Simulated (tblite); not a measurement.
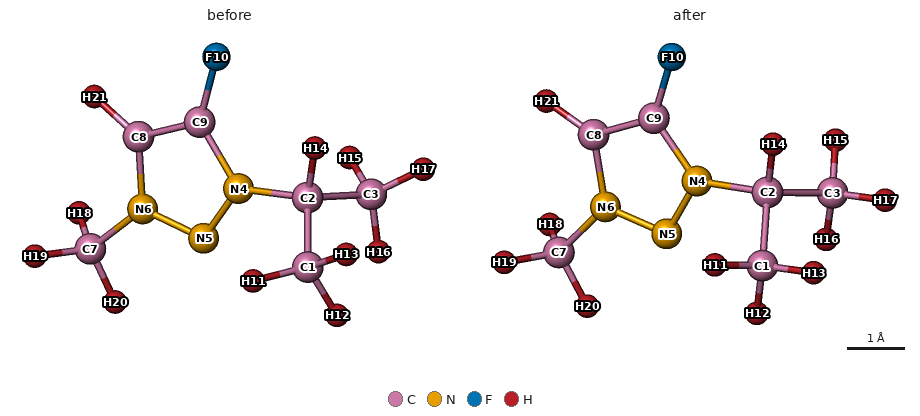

The structure of C6H11FN3 (charge +1) before (left) and after (right) a relaxation, at one scale.

Style: ball-and-stick. Shown at a tilt.

Theory: tblite 0.8.0, GFN2-xTB geometry optimisation, gas phase. 

> What changed between the two?

The atom that moves furthest after the best rigid fit is H12 (0.75 Å). By element the largest moves are H 0.75 Å, C 0.19 Å, N 0.14 Å, F 0.09 Å. Some distances before and after: C1–H13 1.146 → 1.085 Å, C9–F10 1.349 → 1.302 Å, C1–C2 1.479 → 1.522 Å, C7–H18 1.131 → 1.090 Å. Among the angles between lasting bonds that change: C2–C3–H15 104.6° → 111.3°, C2–N4–N5 128.7° → 122.3°, N4–C9–F10 127.7° → 122.0°. Groups turn about C1–C2 by about 30°, C2–C3 by about 25°. After 64 geometry steps the energy has fallen by 0.735 eV. The run took 0.5 s on 1 thread of Arm Neoverse V1, on a shared host.
